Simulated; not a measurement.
# Match the bands to the compounds

GeS₂ and SnS₂ in single layers of one structure, both calculated with the LDA functional. They differ in one element alone, Ge and Sn, which stand in one column of the periodic table. Each panel has its zero at its own valence-band top.

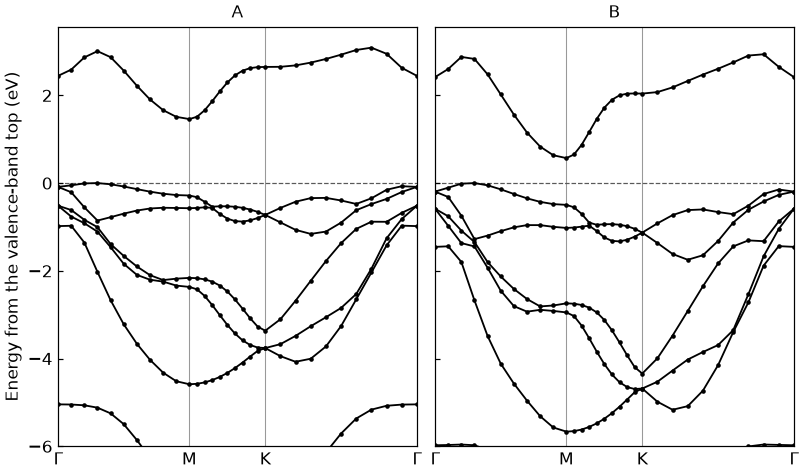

**Which panel shows which compound? The gap rises down the column in these runs.**

A is SnS₂ and B is GeS₂.

| compound | a (Å) | gap on the path (eV) | kind | valence top | conduction bottom |
| --- | --- | --- | --- | --- | --- |
| GeS₂ | 3.37 | 0.57 | indirect | between Γ and M (about 30 % of the way from Γ) | M |
| SnS₂ | 3.62 | 1.46 | indirect | between Γ and M (about 30 % of the way from Γ) | M |

Both gaps are indirect on this path. Spin–orbit coupling is left out, which matters most for the heaviest of them.

Run times and hardware (SCF and bands, LDA, 3 atoms, k-mesh 6×6×1, cutoff 420 eV), on shared hosts:

| formula | hardware | wall time |
| --- | --- | --- |
| GeS2 | 4 threads of Arm Neoverse V1 | 1.8 s |
| SnS2 | 4 threads of Arm Neoverse V2 | 1.9 s |
